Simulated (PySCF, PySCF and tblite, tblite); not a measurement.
**C5H11N: a scan of pseudorotation**

How do energy and shieldings of C5H11N (`C[C@H]1CCNC1`) change along pseudorotation?

Computed with tblite 0.8.0 (tight binding) and PySCF 2.14.0 (DFT, with response routines of our own); each step states its level. Atoms count from 0 throughout.

## Step 1: The starting structure

17 atoms, charge 0, multiplicity 1; geometry from: force field or distance geometry start.

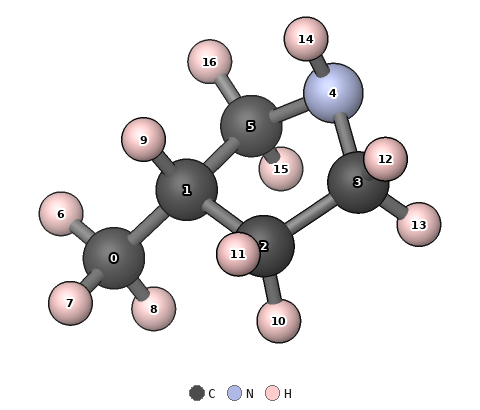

The starting geometry (carbon dark grey, nitrogen light blue, hydrogen pink), atoms numbered.

## Step 2: GFN2-xTB relaxation, start minimum

What the job is given:

```
{"job": {"xc": "GFN2-xTB", "basis": "xTB", "kind": "relax"}, "charge": 0, "multiplicity": 1}
C      1.945900     0.480100     0.039800
C      0.423200     0.533500     0.195300
C     -0.326200     0.099700    -1.041000
C     -1.580500    -0.597200    -0.527000
N     -1.521400    -0.531300     0.955000
C     -0.096600    -0.428300     1.263100
H      2.436200     0.784100     0.965200
H      2.266200     1.169900    -0.748200
H      2.287300    -0.526900    -0.217300
H      0.128600     1.553300     0.471500
H      0.249000    -0.585300    -1.666500
H     -0.597500     0.970400    -1.655400
H     -2.503700    -0.142200    -0.884500
H     -1.578800    -1.654800    -0.836700
H     -1.978600     0.344500     1.243500
H      0.375200    -1.414900     1.208000
H      0.064900    -0.042600     2.282800
```

Run with:

```console
> OMP_NUM_THREADS=1 python ens_run.py task.json out
```

The driver reads the study from task.json and runs its stages one after another.

The log of the run:

```text
step      E/eV     max force
  0    -523.42861    1.256
  1    -523.47135    0.305
  2    -523.47959    0.247
  3    -523.48742    0.161
  4    -523.49181    0.160
  5    -523.49579    0.152
  6    -523.49815    0.140
  7    -523.50019    0.097
  8    -523.50141    0.075
  9    -523.50209    0.062
 10    -523.50256    0.060
 11    -523.50310    0.053
 12    -523.50365    0.058
 13    -523.50402    0.039
 14    -523.50421    0.033
 15    -523.50433    0.026
 16    -523.50444    0.024
 17    -523.50454    0.023
 18    -523.50464    0.026
 19    -523.50476    0.030
 20    -523.50492    0.035
 21    -523.50512    0.036
 22    -523.50531    0.035
 23    -523.50550    0.039
 24    -523.50568    0.036
 25    -523.50590    0.040
 26    -523.50613    0.037
 27    -523.50635    0.036
 28    -523.50656    0.040
 29    -523.50682    0.040
 30    -523.50719    0.050
 31    -523.50769    0.056
 32    -523.50827    0.060
 33    -523.50895    0.069
 34    -523.50983    0.076
 35    -523.51106    0.081
 36    -523.51234    0.075
 37    -523.51334    0.071
 38    -523.51422    0.114
 39    -523.51504    0.088
 40    -523.51568    0.059
 41    -523.51646    0.055
 42    -523.51683    0.051
 43    -523.51751    0.064
 44    -523.51809    0.063
 45    -523.51859    0.049
 46    -523.51885    0.060
 47    -523.51919    0.050
 48    -523.51950    0.036
 49    -523.51981    0.038
 50    -523.52015    0.040
 51    -523.52052    0.034
 52    -523.52081    0.031
 53    -523.52102    0.031
 54    -523.52119    0.027
 55    -523.52135    0.023
 56    -523.52145    0.020
 57    -523.52151    0.018
 58    -523.52155    0.014
 59    -523.52160    0.011
 60    -523.52164    0.011
 61    -523.52167    0.012
 62    -523.52170    0.011
 63    -523.52172    0.012
 64    -523.52176    0.011
 65    -523.52179    0.013
 66    -523.52182    0.015
 67    -523.52185    0.017
 68    -523.52188    0.017
 69    -523.52191    0.017
 70    -523.52194    0.016
 71    -523.52198    0.013
 72    -523.52201    0.013
 73    -523.52204    0.010
 74    -523.52206    0.009
 75    -523.52207    0.011
 76    -523.52209    0.012
 77    -523.52211    0.014
 78    -523.52213    0.014
 79    -523.52214    0.010
 80    -523.52215    0.007
 81    -523.52216    0.007
 82    -523.52216    0.005
 83    -523.52217    0.005
 84    -523.52217    0.004
 85    -523.52217    0.004
 86    -523.52217    0.003
 87    -523.52218    0.002
```

Relaxing gained 0.094 eV and moved the atoms by 0.34 Å on average (rms).

## Step 3: Relaxed scan, pseudorotation

What the job is given:

```
{"job": {"xc": "GFN2-xTB", "basis": "xTB", "coordinate": [["phase", [1, 2, 3, 4, 5], 1]], "kind": "drive"}, "charge": 0, "multiplicity": 1}
C      1.935014     0.282528    -0.014768
C      0.465413     0.611199     0.208028
C     -0.416536     0.319612    -1.023898
C     -1.437343    -0.722890    -0.522474
N     -1.536988    -0.543603     0.917368
C     -0.169700    -0.260388     1.320720
H      2.501305     0.443390     0.900422
H      2.354614     0.916005    -0.793561
H      2.051335    -0.757177    -0.313711
H      0.381136     1.667046     0.483632
H      0.168696    -0.064960    -1.857096
H     -0.928988     1.222620    -1.357690
H     -2.414034    -0.630580    -0.996178
H     -1.058051    -1.733689    -0.700090
H     -2.119852     0.266353     1.113852
H      0.359199    -1.216802     1.381801
H     -0.142219     0.213367     2.301316
```

The log of the run:

```text
point  coordinate     E/eV
  0   -162.000     -523.52203
  1   -144.100     -523.51639
  2   -126.100     -523.50213
  3   -108.100     -523.48193
  4    -90.100     -523.46426
  5    -72.000     -523.45551
  6    -54.000     -523.45581
  7    -36.000     -523.45908
  8    -18.000     -523.46207
  9      0.000     -523.46459
 10     18.000     -523.46608
 11     36.000     -523.46440
 12     54.000     -523.45957
 13     71.900     -523.45297
 14     89.900     -523.44315
 15    108.000     -523.43732
 16    126.100     -523.44693
 17    144.200     -523.47160
 18    162.200     -523.50133
 19    180.100     -523.51844
```

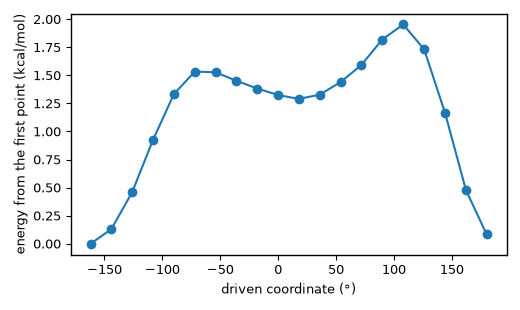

Energy along the scan.

## Step 4: Shieldings, coordinate held at 0: PBE0/pcSseg-1

What the job is given:

```
{"job": {"kind": "nmr", "xc": "PBE0", "basis": "pcSseg-1", "every": 2, "pop": false}, "charge": 0, "multiplicity": 1}
C      1.957116     0.303119    -0.010408
C      0.478690     0.643238     0.128074
C     -0.337572     0.184220    -1.096113
C     -1.582954    -0.459228    -0.489995
N     -1.039749    -1.088554     0.697295
C     -0.186211    -0.087163     1.314003
H      2.510082     0.637965     0.864832
H      2.376542     0.788999    -0.889196
H      2.084728    -0.771820    -0.111509
H      0.379276     1.723823     0.263453
H      0.222675    -0.570532    -1.646936
H     -0.578569     1.004174    -1.769734
H     -2.338048     0.314064    -0.260644
H     -2.037175    -1.207443    -1.141952
H     -1.756889    -1.426443     1.329770
H      0.545491    -0.579652     1.957495
H     -0.755015     0.632518     1.926372
```

The log of the run:

```text
coarse grid: 13312 points
cycle   1  E = -251.4801657174  dE =  6.444e-01  |g| = 4.080e-01  |ddm| = 3.504e+00
cycle   2  E = -251.4658346856  dE =  1.433e-02  |g| = 4.913e-01  |ddm| = 8.632e-01
cycle   3  E = -251.5244638678  dE = -5.863e-02  |g| = 4.777e-02  |ddm| = 4.883e-01
cycle   4  E = -251.5248283828  dE = -3.645e-04  |g| = 2.040e-02  |ddm| = 4.828e-02
cycle   5  E = -251.5249139077  dE = -8.552e-05  |g| = 5.294e-03  |ddm| = 1.860e-02
cycle   6  E = -251.5249196302  dE = -5.723e-06  |g| = 1.078e-03  |ddm| = 4.820e-03
final grid: 126128 points
cycle   7  E = -251.5603527502  dE = -3.915e-05  |g| = 8.935e-03  |ddm| = 3.082e-02
cycle   8  E = -251.5603421896  dE =  1.056e-05  |g| = 1.118e-02  |ddm| = 1.803e-02
cycle   9  E = -251.5603734208  dE = -3.123e-05  |g| = 6.290e-04  |ddm| = 1.012e-02
cycle  10  E = -251.5603734955  dE = -7.473e-08  |g| = 2.203e-04  |ddm| = 6.584e-04
cycle  11  E = -251.5603735055  dE = -9.996e-09  |g| = 5.061e-05  |ddm| = 1.806e-04
cycle  12  E = -251.5603735059  dE = -4.629e-10  |g| = 1.768e-05  |ddm| = 5.448e-05
converged SCF energy = -251.5603735059

GIAO shielding tensors (ppm)
atom      isotropic    diamagn.    paramagn.     s11        s22        s33       span
  0 C      161.896     245.984     -84.088    147.056    154.732    183.899     36.843
  1 C      152.677     247.001     -94.324    128.861    163.463    165.707     36.847
  2 C      149.282     246.453     -97.171    125.769    152.213    169.864     44.095
  3 C      133.734     246.658    -112.925    106.164    128.126    166.911     60.747
  4 N      210.870     318.863    -107.992    154.339    200.035    278.237    123.898
  5 C      129.487     245.405    -115.918    103.699    127.050    157.711     54.012
  6 H       30.539      29.190       1.348     25.861     27.903     37.853     11.992
  7 H       30.598      29.238       1.360     25.883     28.348     37.563     11.680
  8 H       30.714      30.003       0.711     26.777     29.471     35.895      9.118
  9 H       29.739      31.966      -2.227     26.189     27.305     35.722      9.533
 10 H       30.439      31.040      -0.601     25.533     29.600     36.185     10.652
 11 H       29.844      30.448      -0.604     25.855     27.524     36.154     10.299
 12 H       28.948      30.113      -1.165     23.670     27.312     35.861     12.191
 13 H       28.449      29.073      -0.623     24.155     25.876     35.316     11.161
 14 H       31.334      31.533      -0.199     21.890     29.421     42.689     20.799
 15 H       28.958      30.522      -1.565     24.950     27.660     34.263      9.313
 16 H       28.652      30.639      -1.987     23.227     27.679     35.050     11.823
```

Wall time 12 s (1 thread of Intel Xeon 6975P-C, shared host); peak memory 0.72 GiB.

This run: HOMO -6.24 eV, LUMO 1.37 eV; dipole 1.00 D.

## Step 5: Shieldings, coordinate held at 71.9: PBE0/pcSseg-1

What the job is given:

```
{"job": {"kind": "nmr", "xc": "PBE0", "basis": "pcSseg-1", "every": 2, "pop": false}, "charge": 0, "multiplicity": 1}
C      1.802633    -0.066861    -0.084349
C      0.533845     0.743129     0.153867
C     -0.487903     0.542849    -0.971263
C     -1.252801    -0.724426    -0.560120
N     -0.901039    -0.968418     0.837847
C     -0.241586     0.215406     1.361767
H      2.500000     0.068622     0.739398
H      2.289964     0.248747    -1.004571
H      1.556737    -1.121919    -0.158682
H      0.790812     1.798171     0.276718
H     -0.011525     0.435360    -1.943745
H     -1.165709     1.396782    -1.013040
H     -2.331694    -0.596230    -0.711930
H     -0.935466    -1.590001    -1.152010
H     -1.698087    -1.246584     1.396385
H      0.410566    -0.067219     2.191477
H     -0.947142     0.984732     1.719480
```

The log of the run:

```text
coarse grid: 13312 points
cycle   1  E = -251.4788450916  dE =  6.467e-01  |g| = 4.105e-01  |ddm| = 3.485e+00
cycle   2  E = -251.4637164251  dE =  1.513e-02  |g| = 4.973e-01  |ddm| = 8.601e-01
cycle   3  E = -251.5234078658  dE = -5.969e-02  |g| = 4.829e-02  |ddm| = 4.883e-01
cycle   4  E = -251.5237949217  dE = -3.871e-04  |g| = 1.830e-02  |ddm| = 4.964e-02
cycle   5  E = -251.5238614890  dE = -6.657e-05  |g| = 5.870e-03  |ddm| = 1.834e-02
cycle   6  E = -251.5238686715  dE = -7.182e-06  |g| = 9.735e-04  |ddm| = 5.276e-03
final grid: 126128 points
cycle   7  E = -251.5593038881  dE = -4.021e-05  |g| = 9.396e-03  |ddm| = 3.064e-02
cycle   8  E = -251.5592911231  dE =  1.276e-05  |g| = 1.197e-02  |ddm| = 1.872e-02
cycle   9  E = -251.5593265662  dE = -3.544e-05  |g| = 6.018e-04  |ddm| = 1.075e-02
cycle  10  E = -251.5593266338  dE = -6.751e-08  |g| = 2.145e-04  |ddm| = 6.414e-04
cycle  11  E = -251.5593266429  dE = -9.159e-09  |g| = 5.566e-05  |ddm| = 2.018e-04
cycle  12  E = -251.5593266435  dE = -5.820e-10  |g| = 1.583e-05  |ddm| = 5.781e-05
converged SCF energy = -251.5593266435

GIAO shielding tensors (ppm)
atom      isotropic    diamagn.    paramagn.     s11        s22        s33       span
  0 C      165.481     247.035     -81.554    139.087    168.266    189.089     50.001
  1 C      149.471     246.562     -97.090    131.871    155.872    160.671     28.800
  2 C      152.005     248.182     -96.177    128.274    153.223    174.517     46.244
  3 C      140.263     243.246    -102.983    108.888    134.226    177.674     68.787
  4 N      224.860     318.538     -93.678    151.540    228.278    294.763    143.223
  5 C      129.882     245.887    -116.005    106.330    133.185    150.132     43.802
  6 H       30.710      29.489       1.220     25.920     27.968     38.241     12.321
  7 H       30.887      29.806       1.080     26.141     28.752     37.768     11.628
  8 H       30.116      29.990       0.126     25.081     30.061     35.207     10.127
  9 H       29.642      31.630      -1.988     25.071     27.541     36.315     11.244
 10 H       30.287      30.963      -0.676     26.454     28.098     36.309      9.855
 11 H       29.786      30.958      -1.171     24.735     27.620     37.004     12.268
 12 H       28.579      29.142      -0.563     23.527     26.980     35.229     11.703
 13 H       28.293      29.179      -0.885     23.717     26.142     35.021     11.304
 14 H       31.426      31.721      -0.295     21.255     30.286     42.737     21.482
 15 H       28.787      30.297      -1.510     25.104     26.482     34.775      9.671
 16 H       28.563      30.811      -2.247     23.447     26.810     35.433     11.987
```

It took 12 s on 1 thread of Intel Xeon 6975P-C, shared host; peak memory 0.75 GiB.

Key values: HOMO -6.03 eV, LUMO 1.25 eV; dipole 1.14 D.

## Step 6: Shieldings, coordinate held at 144.2: PBE0/pcSseg-1

What the job is given:

```
{"job": {"kind": "nmr", "xc": "PBE0", "basis": "pcSseg-1", "every": 2, "pop": false}, "charge": 0, "multiplicity": 1}
C      1.829406     0.038536    -0.148512
C      0.489066     0.695316     0.162952
C     -0.534270     0.467687    -0.956013
C     -1.214869    -0.830925    -0.511643
N     -1.339823    -0.731166     0.936402
C     -0.193588     0.056400     1.399495
H      2.527303     0.196113     0.670932
H      2.260998     0.464295    -1.052045
H      1.707260    -1.031694    -0.293969
H      0.655045     1.763113     0.329250
H     -0.071620     0.387306    -1.937107
H     -1.263480     1.280527    -0.978685
H     -2.185035    -0.999066    -0.978714
H     -0.569413    -1.685860    -0.737917
H     -2.200891    -0.242256     1.160322
H      0.504039    -0.619911     1.904513
H     -0.510373     0.810378     2.122175
```

The log of the run:

```text
coarse grid: 13312 points
cycle   1  E = -251.4796423523  dE =  6.275e-01  |g| = 4.022e-01  |ddm| = 3.471e+00
cycle   2  E = -251.4707999565  dE =  8.842e-03  |g| = 4.622e-01  |ddm| = 8.410e-01
cycle   3  E = -251.5228419853  dE = -5.204e-02  |g| = 4.854e-02  |ddm| = 4.645e-01
cycle   4  E = -251.5232450783  dE = -4.031e-04  |g| = 1.638e-02  |ddm| = 4.858e-02
cycle   5  E = -251.5232958341  dE = -5.076e-05  |g| = 6.404e-03  |ddm| = 1.853e-02
cycle   6  E = -251.5233046000  dE = -8.766e-06  |g| = 1.036e-03  |ddm| = 6.027e-03
final grid: 126128 points
cycle   7  E = -251.5588976323  dE = -4.052e-05  |g| = 9.509e-03  |ddm| = 2.913e-02
cycle   8  E = -251.5588859761  dE =  1.166e-05  |g| = 1.185e-02  |ddm| = 1.896e-02
cycle   9  E = -251.5589209139  dE = -3.494e-05  |g| = 5.398e-04  |ddm| = 1.069e-02
cycle  10  E = -251.5589209720  dE = -5.811e-08  |g| = 1.635e-04  |ddm| = 6.360e-04
cycle  11  E = -251.5589209778  dE = -5.757e-09  |g| = 4.719e-05  |ddm| = 1.417e-04
cycle  12  E = -251.5589209783  dE = -4.962e-10  |g| = 7.562e-06  |ddm| = 4.911e-05
converged SCF energy = -251.5589209783

GIAO shielding tensors (ppm)
atom      isotropic    diamagn.    paramagn.     s11        s22        s33       span
  0 C      163.571     247.068     -83.497    140.113    164.327    186.272     46.159
  1 C      151.184     248.412     -97.228    124.547    162.870    166.136     41.590
  2 C      146.842     248.109    -101.267    124.328    157.473    158.727     34.399
  3 C      136.332     245.695    -109.363     98.189    140.355    170.452     72.263
  4 N      213.842     319.214    -105.372    154.582    227.414    259.529    104.947
  5 C      128.755     244.840    -116.085     90.114    138.081    158.070     67.956
  6 H       30.761      29.614       1.147     26.126     28.168     37.990     11.864
  7 H       30.740      29.812       0.928     25.763     28.239     38.218     12.455
  8 H       30.722      30.523       0.200     26.213     30.174     35.780      9.567
  9 H       29.565      32.355      -2.790     25.590     27.094     36.011     10.420
 10 H       30.425      31.481      -1.056     26.251     28.458     36.566     10.315
 11 H       30.321      31.604      -1.283     25.518     27.869     37.576     12.058
 12 H       28.770      29.500      -0.730     24.015     26.856     35.440     11.425
 13 H       28.924      30.039      -1.115     24.336     27.037     35.400     11.064
 14 H       30.941      32.531      -1.590     21.539     29.340     41.944     20.405
 15 H       29.011      30.156      -1.145     23.594     28.872     34.566     10.972
 16 H       28.411      30.617      -2.206     23.636     27.391     34.205     10.569
```

Wall time 12 s (1 thread of Intel Xeon 6975P-C, shared host); peak memory 0.75 GiB.

This run: HOMO -6.32 eV, LUMO 1.19 eV; dipole 1.41 D.

## Step 7: Shieldings, coordinate held at 215.9: PBE0/pcSseg-1

What the job is given:

```
{"job": {"kind": "nmr", "xc": "PBE0", "basis": "pcSseg-1", "every": 2, "pop": false}, "charge": 0, "multiplicity": 1}
C      1.955282     0.403994     0.018598
C      0.455157     0.579117     0.199003
C     -0.365284     0.205103    -1.050506
C     -1.531692    -0.658178    -0.509923
N     -1.537618    -0.524499     0.941227
C     -0.136562    -0.345519     1.283162
H      2.478029     0.633695     0.944975
H      2.326730     1.067701    -0.759411
H      2.188390    -0.621189    -0.261728
H      0.251383     1.619246     0.475337
H      0.239542    -0.361990    -1.756098
H     -0.735429     1.093586    -1.561621
H     -2.498669    -0.378052    -0.926184
H     -1.353739    -1.713633    -0.738210
H     -2.048475     0.316186     1.199395
H      0.347380    -1.326242     1.236170
H     -0.027608     0.050865     2.292137
```

The log of the run:

```text
coarse grid: 13312 points
cycle   1  E = -251.4817111442  dE =  6.241e-01  |g| = 3.966e-01  |ddm| = 3.507e+00
cycle   2  E = -251.4766053425  dE =  5.106e-03  |g| = 4.395e-01  |ddm| = 8.287e-01
cycle   3  E = -251.5240689036  dE = -4.746e-02  |g| = 4.576e-02  |ddm| = 4.437e-01
cycle   4  E = -251.5244227918  dE = -3.539e-04  |g| = 1.617e-02  |ddm| = 4.544e-02
cycle   5  E = -251.5244729474  dE = -5.016e-05  |g| = 6.052e-03  |ddm| = 1.884e-02
cycle   6  E = -251.5244808553  dE = -7.908e-06  |g| = 1.019e-03  |ddm| = 6.026e-03
final grid: 126128 points
cycle   7  E = -251.5603571475  dE = -4.102e-05  |g| = 9.005e-03  |ddm| = 3.027e-02
cycle   8  E = -251.5603484001  dE =  8.747e-06  |g| = 1.088e-02  |ddm| = 1.762e-02
cycle   9  E = -251.5603781365  dE = -2.974e-05  |g| = 5.522e-04  |ddm| = 9.792e-03
cycle  10  E = -251.5603781962  dE = -5.966e-08  |g| = 1.841e-04  |ddm| = 6.194e-04
cycle  11  E = -251.5603782037  dE = -7.535e-09  |g| = 4.447e-05  |ddm| = 1.606e-04
cycle  12  E = -251.5603782041  dE = -4.130e-10  |g| = 1.254e-05  |ddm| = 5.009e-05
converged SCF energy = -251.5603782041

GIAO shielding tensors (ppm)
atom      isotropic    diamagn.    paramagn.     s11        s22        s33       span
  0 C      166.754     245.843     -79.088    151.261    163.426    185.575     34.314
  1 C      146.570     248.434    -101.863    121.275    152.891    165.545     44.270
  2 C      149.907     249.507     -99.600    114.762    160.393    174.567     59.805
  3 C      134.902     245.909    -111.007     92.242    140.056    172.408     80.166
  4 N      199.616     320.672    -121.057    157.038    211.834    229.974     72.936
  5 C      125.519     246.741    -121.223     86.586    132.136    157.835     71.249
  6 H       30.553      29.256       1.297     25.648     28.166     37.846     12.198
  7 H       30.255      29.304       0.951     25.522     27.905     37.339     11.817
  8 H       31.081      30.255       0.826     27.199     29.408     36.636      9.436
  9 H       30.048      32.885      -2.837     26.534     27.834     35.776      9.242
 10 H       30.649      32.061      -1.412     25.993     29.714     36.242     10.249
 11 H       29.837      31.642      -1.805     25.252     28.087     36.171     10.918
 12 H       28.602      29.515      -0.913     23.693     27.057     35.056     11.363
 13 H       28.751      29.654      -0.903     23.000     27.649     35.605     12.605
 14 H       30.916      33.254      -2.337     23.105     29.133     40.510     17.405
 15 H       29.629      31.005      -1.375     24.178     29.598     35.112     10.934
 16 H       28.602      30.629      -2.027     24.200     27.553     34.054      9.854
```

Run time: 11 s. Hardware: 1 thread of Intel Xeon 6975P-C, shared host; peak memory 0.74 GiB.

In short: HOMO -6.44 eV, LUMO 1.21 eV; dipole 1.37 D.

(Continued in part 2 of 4.)
